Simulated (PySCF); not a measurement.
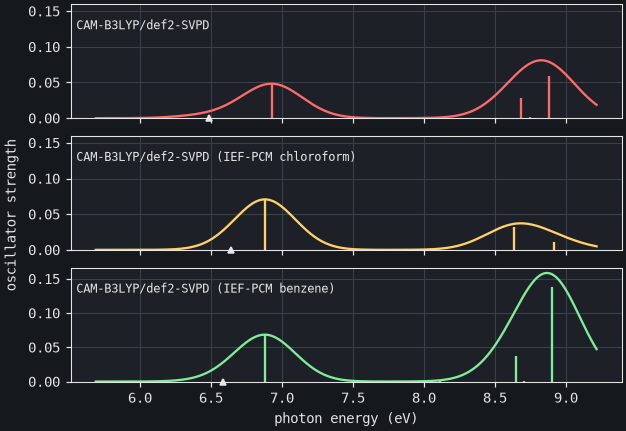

Vertical TDDFT spectra of SiHSF₃, SMILES F[Si](F)(F)S at one geometry and several levels (PySCF, at a PBE0-D3(BJ)/def2-SVP geometry (no frequency check)); sticks with Gaussians of 1/e half-width 0.30 eV, the triangle marks S1, which has the same leading orbital pair at all these levels. Only the lowest states were computed, so the high end is incomplete.

Question: Order the levels by their S1 energy.

Answer: From lowest to highest: CAM-B3LYP/def2-SVPD 6.49 eV, CAM-B3LYP/def2-SVPD (IEF-PCM benzene) 6.58 eV, CAM-B3LYP/def2-SVPD (IEF-PCM chloroform) 6.64 eV; a spread of 0.16 eV.

Caveats, for all or some of the runs: core orbitals are frozen in the response.

Timing: 3 timed runs behind this (TDDFT CAM-B3LYP/def2-SVPD; inputs of 6 atoms) took 5.5 to 8 s of wall time each, on one thread of Intel Xeon 6975P-C. The hosts were shared, so the times are rough.
